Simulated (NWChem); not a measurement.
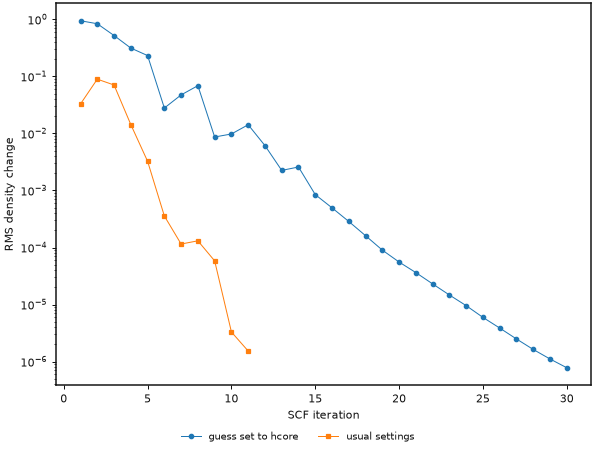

Two SCF runs that differ in one setting.
GeTe; RKS PBE0, jorge-DZP-DKH (NWChem).

Question: How did each SCF end?

Answer: “usual settings” converged in 11 iterations. “guess set to hcore” converged in 30 iterations. A core-Hamiltonian guess ignores the electrons' repulsion and starts much further from the solution. Both end at the same energy within 1 meV.
